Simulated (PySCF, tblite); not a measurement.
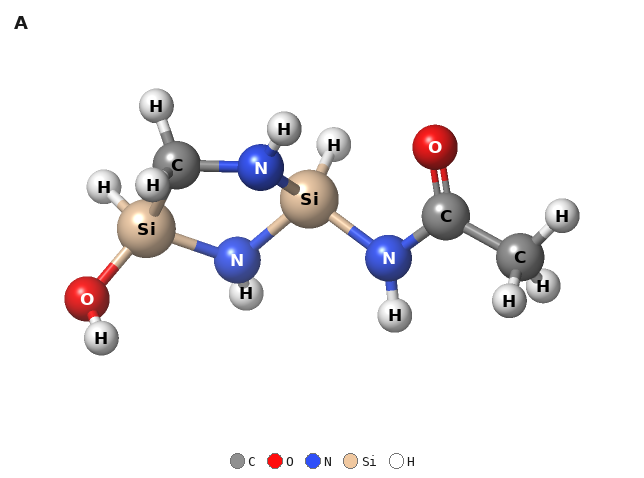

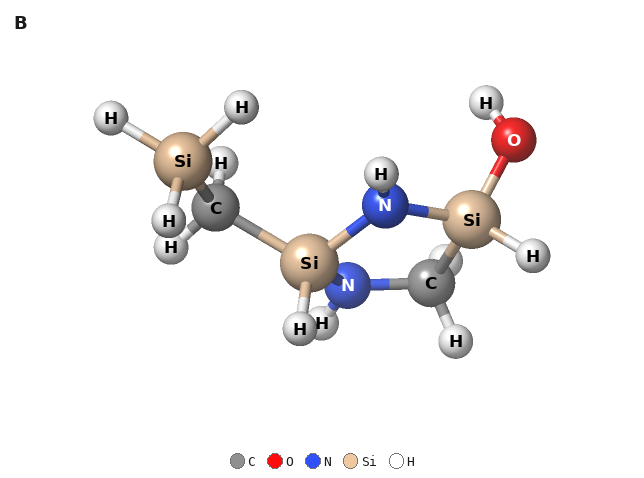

Two related species, optimised with GFN2-xTB; properties computed with PySCF 2.14.0. Both: charge 0, singlet.

> Identify both.

A is C3H11N3O2Si2 (CC(=O)N[Si@@H]1NC[Si@H](O)N1), B is C2H12N2OSi3 (O[Si@@H]1CN[Si@H](C[SiH3])N1).

Compare them. With PBE0/pcSseg-1: dipole moment (D), HOMO–LUMO gap (eV), HOMO energy (Kohn–Sham orbital) (eV).

```tsv
quantity	A	B
dipole moment (D)	3.68	1.80
HOMO–LUMO gap (eV)	7.03	7.33
HOMO energy (Kohn–Sham orbital) (eV)	−6.60	−6.60
```

Each is one conformer, and GFN2-xTB frequency runs at these geometries show minima.

The geometry is semi-empirical. Around Si such bond lengths and angles can be off by a tenth of an ångström or more and by several degrees, and values that hang on the shape move with them.

Time and hardware: 4 timed runs behind this (inputs of 20 to 21 atoms) took 1.8 to 99 s of wall time each, on one thread of Arm Neoverse N1. The hosts were shared with other jobs, which can slow a run.
